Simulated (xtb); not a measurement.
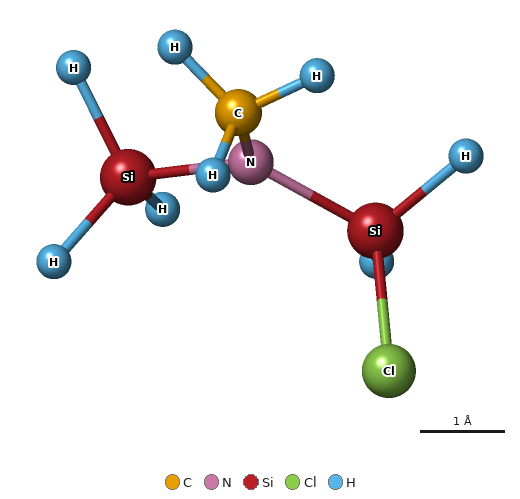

Fig. 1: The starting structure (ball-and-stick view, seen at a tilt). Bond lengths as drawn: Cl–Si 2.02 Å, C–H 1.09 Å, C–N 1.45 Å, H–Si 1.45 to 1.47 Å and N–Si 1.73 to 1.74 Å.

# Molecular dynamics, with input and output: CH$_{8}$ClNSi$_{2}$ (part 1 of 2)

CH$_{8}$ClNSi$_{2}$, computed with GFN2-xTB (xtb 6.7.1).

The geometry was optimised with GFN2-xTB.

What the program printed:
```
* xtb version 6.7.1
   ID    Z sym.   atoms
    1    6 C      1
    2    7 N      2
    3   14 Si     3, 4
    4   17 Cl     5
    5    1 H      6-13

           -------------------------------------------------
          |                Calculation Setup                |
           -------------------------------------------------

          program call               : xtb struc.xyz -c 0 -u 0 --md --input xcontrol --gfn 2
          coordinate file            : struc.xyz
          omp threads                :                     1

           -------------------------------------------------
          |                 G F N 2 - x T B                 |
           -------------------------------------------------

      * Hamiltonian:
        H0-scaling (s, p, d)           1.850000    2.230000    2.230000
        zeta-weighting                 0.500000
      * Dispersion:
        s8                             2.700000
        a1                             0.520000
        a2                             5.000000
        s9                             5.000000
      * Repulsion:
        kExp                           1.500000    1.000000
        rExp                           1.000000
      * Coulomb:
        alpha                          2.000000
        third order                    shell-resolved
        anisotropic                    true
        a3                             3.000000
        a5                             4.000000
        cn-shift                       1.200000
        cn-exp                         4.000000
        max-rad                        5.000000

          ...................................................
          :                      SETUP                      :
          :.................................................:
          :  # basis functions                  46          :
          :  # atomic orbitals                  43          :
          :  # shells                           21          :
          :  # electrons                        32          :
          :  max. iterations                   250          :
          :  Hamiltonian                  GFN2-xTB          :
          :  restarted?                      false          :
          :  GBSA solvation                  false          :
          :  PC potential                    false          :
          :  electronic temp.          300.0000000     K    :
          :  accuracy                    1.0000000          :
          :  -> integral cutoff          0.2500000E+02      :
          :  -> integral neglect         0.1000000E-07      :
          :  -> SCF convergence          0.1000000E-05 Eh   :
          :  -> wf. convergence          0.1000000E-03 e    :
          :  Broyden damping             0.4000000          :
          :  net charge                          0          :
          :  unpaired electrons                  0          :
          ...................................................

 iter      E             dE          RMSdq      gap      omega  full diag
   1    -17.2526210 -0.172526E+02  0.634E+00    5.33       0.0  T
   2    -17.3856319 -0.133011E+00  0.368E+00    4.55       1.0  T
   3    -17.3892677 -0.363577E-02  0.249E+00    4.85       1.0  T
   4    -17.3882535  0.101416E-02  0.108E+00    4.58       1.0  T
   5    -17.3919137 -0.366022E-02  0.418E-01    4.76       1.0  T
   6    -17.3921924 -0.278617E-03  0.197E-01    4.75       1.0  T
   7    -17.3922265 -0.341645E-04  0.121E-01    4.73       1.0  T
   8    -17.3922559 -0.293252E-04  0.640E-02    4.75       1.0  T
   9    -17.3922700 -0.141805E-04  0.415E-02    4.74       1.0  T
  10    -17.3922799 -0.986587E-05  0.119E-02    4.74       2.3  T
  11    -17.3922803 -0.438999E-06  0.789E-03    4.75       3.5  T
  12    -17.3922804 -0.588219E-07  0.303E-03    4.75       9.2  T
  13    -17.3922804 -0.676205E-08  0.918E-04    4.75      30.2  T
  14    -17.3922804 -0.882540E-09  0.507E-04    4.75      54.7  T

   *** convergence criteria satisfied after 14 iterations ***

         #    Occupation            Energy/Eh            Energy/eV
      -------------------------------------------------------------
         1        2.0000           -1.0503203             -28.5807
       ...           ...                  ...                  ...
        10        2.0000           -0.4519332             -12.2977
        11        2.0000           -0.4386121             -11.9352
        12        2.0000           -0.4349015             -11.8343
        13        2.0000           -0.4313118             -11.7366
        14        2.0000           -0.4230320             -11.5113
        15        2.0000           -0.4213155             -11.4646
        16        2.0000           -0.3756603             -10.2222 (HOMO)
        17                         -0.2012605              -5.4766 (LUMO)
        18                         -0.1860257              -5.0620
        19                         -0.1738525              -4.7308
        20                         -0.1675486              -4.5592
        21                         -0.1604302              -4.3655
       ...                                ...                  ...
        43                          0.8537927              23.2329
      -------------------------------------------------------------
                  HL-Gap            0.1743998 Eh            4.7457 eV
             Fermi-level           -0.2884604 Eh           -7.8494 eV

 SCC (total)                   0 d,  0 h,  0 min,  0.029 sec
 SCC setup                      ...        0 min,  0.000 sec (  0.662%)
 Dispersion                     ...        0 min,  0.000 sec (  0.438%)
 classical contributions        ...        0 min,  0.000 sec (  0.206%)
 integral evaluation            ...        0 min,  0.004 sec ( 13.802%)
 iterations                     ...        0 min,  0.016 sec ( 53.642%)
 molecular gradient             ...        0 min,  0.009 sec ( 30.213%)
 printout                       ...        0 min,  0.000 sec (  0.939%)

         :::::::::::::::::::::::::::::::::::::::::::::::::::::
         ::                     SUMMARY                     ::
         :::::::::::::::::::::::::::::::::::::::::::::::::::::
         :: total energy             -17.247204929788 Eh    ::
         :: gradient norm              0.000064385348 Eh/a0 ::
         :: HOMO-LUMO gap              4.745660115303 eV    ::
         ::.................................................::
         :: SCC energy               -17.392254774712 Eh    ::
         :: -> isotropic ES            0.042623387491 Eh    ::
         :: -> anisotropic ES          0.003835773060 Eh    ::
         :: -> anisotropic XC          0.003705483965 Eh    ::
         :: -> dispersion             -0.010649329566 Eh    ::
         :: repulsion energy           0.145049844924 Eh    ::
         :: add. restraining           0.000000000000 Eh    ::
         :: total charge               0.000000000000 e     ::
         :::::::::::::::::::::::::::::::::::::::::::::::::::::

           -------------------------------------------------
          |                Property Printout                |
           -------------------------------------------------

    * Orbital Energies and Occupations

         #    Occupation            Energy/Eh            Energy/eV
      -------------------------------------------------------------
         1        2.0000           -1.0503203             -28.5807
       ...           ...                  ...                  ...
         4        2.0000           -0.6187896             -16.8381
         5        2.0000           -0.5517754             -15.0146
         6        2.0000           -0.5041956             -13.7199
         7        2.0000           -0.5005507             -13.6207
         8        2.0000           -0.4804872             -13.0747
         9        2.0000           -0.4556023             -12.3976
        10        2.0000           -0.4519332             -12.2977
        11        2.0000           -0.4386121             -11.9352
        12        2.0000           -0.4349015             -11.8343
        13        2.0000           -0.4313118             -11.7366
        14        2.0000           -0.4230320             -11.5113
        15        2.0000           -0.4213155             -11.4646
        16        2.0000           -0.3756603             -10.2222 (HOMO)
        17                         -0.2012605              -5.4766 (LUMO)
        18                         -0.1860257              -5.0620
        19                         -0.1738525              -4.7308
        20                         -0.1675486              -4.5592
        21                         -0.1604302              -4.3655
        22                         -0.1411118              -3.8398
        23                         -0.0748686              -2.0373
        24                         -0.0632821              -1.7220
        25                         -0.0296508              -0.8068
        26                         -0.0144125              -0.3922
        27                          0.0102644               0.2793
       ...                                ...                  ...
        43                          0.8537927              23.2329
      -------------------------------------------------------------
                  HL-Gap            0.1743998 Eh            4.7457 eV
             Fermi-level           -0.2884604 Eh           -7.8494 eV

     #   Z          covCN         q      C6AA      α(0)
     1   6 C        3.815    -0.016    20.843     6.498
     2   7 N        2.547    -0.387    30.047     8.141
     3  14 Si       3.757     0.495    97.079    18.857
     4  14 Si       3.648     0.533    96.745    18.859
     5  17 Cl       0.804    -0.243   106.745    15.805
     6   1 H        0.925     0.027     2.632     2.537
     7   1 H        0.925     0.026     2.644     2.543
     8   1 H        0.924     0.020     2.737     2.587
     9   1 H        0.918    -0.098     5.487     3.664
    10   1 H        0.920    -0.105     5.756     3.752
    11   1 H        0.917    -0.091     5.267     3.590
    12   1 H        0.921    -0.084     5.043     3.512
    13   1 H        0.919    -0.075     4.769     3.415

 Mol. C6AA /au·bohr⁶  :       3140.070462
 Mol. C8AA /au·bohr⁸  :     114109.405935
 Mol. α(0) /au        :         93.759728

Wiberg/Mayer (AO) data.
largest (>0.10) Wiberg bond orders for each atom

 ---------------------------------------------------------------------------
     #   Z sym  total        # sym  WBO       # sym  WBO       # sym  WBO
```

Cost: the xtb run behind this (13 atoms in its input) took 19 s on one thread of Intel Xeon at 2.5 GHz (Skylake/Cascade Lake). The command was `xtb struc.xyz -c 0 -u 0 --md --input xcontrol --gfn 2 | tee struc.out`. The host was shared with other jobs, which can slow a run.
